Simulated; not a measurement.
# Zn/BeO/Ir, plane by plane

A film of BeO between Zn and Ir, with empty space beyond the electrodes. The picture shows the structure after relaxing the atoms with PBE.

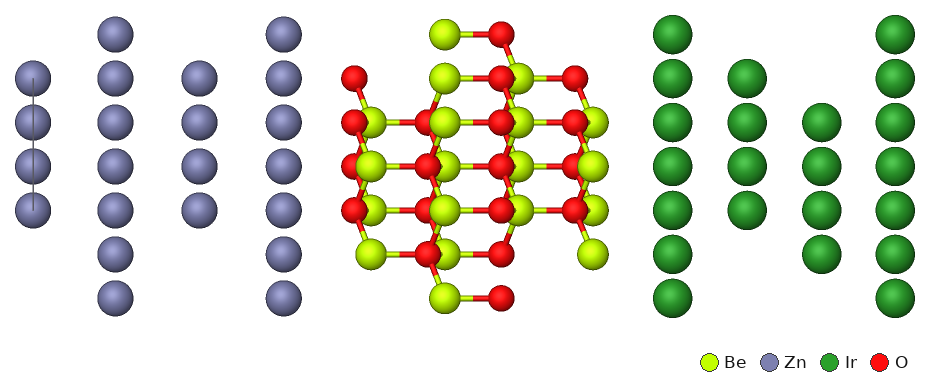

BeO has the zinc-blende structure here. Left to right the picture shows four planes of Zn, eight planes that each hold Be or O, and four planes of Ir. From its first to its last plane the BeO film measures 7.22 Å. Next to it the electrodes' nearest planes stand 2.14 Å away on the left and 2.41 Å on the right. To share one net in the plane, the materials are stretched (+) or compressed (−) along the interface: BeO by −1.5 % and Ir by −2.8 %.

| plane | atoms | distance to the next (Å) |
| --- | --- | --- |
| 1 | 1 Zn | 2.49 |
| 2 | 1 Zn | 2.54 |
| 3 | 1 Zn | 2.55 |
| 4 | 1 Zn | 2.14 |
| 5 | 1 O | 0.51 |
| 6 | 1 Be | 1.71 |
| 7 | 1 O | 0.52 |
| 8 | 1 Be | 1.71 |
| 9 | 1 O | 0.52 |
| 10 | 1 Be | 1.71 |
| 11 | 1 O | 0.54 |
| 12 | 1 Be | 2.41 |
| 13 | 1 Ir | 2.26 |
| 14 | 1 Ir | 2.26 |
| 15 | 1 Ir | 2.22 |
| 16 | 1 Ir |  |

Measured cost: 99 s on 4 threads of Arm Neoverse V1, shared host (relaxation of atoms, PBE, BeZnIrO, 16 atoms, k-mesh 12×12×1, cutoff 420 eV).
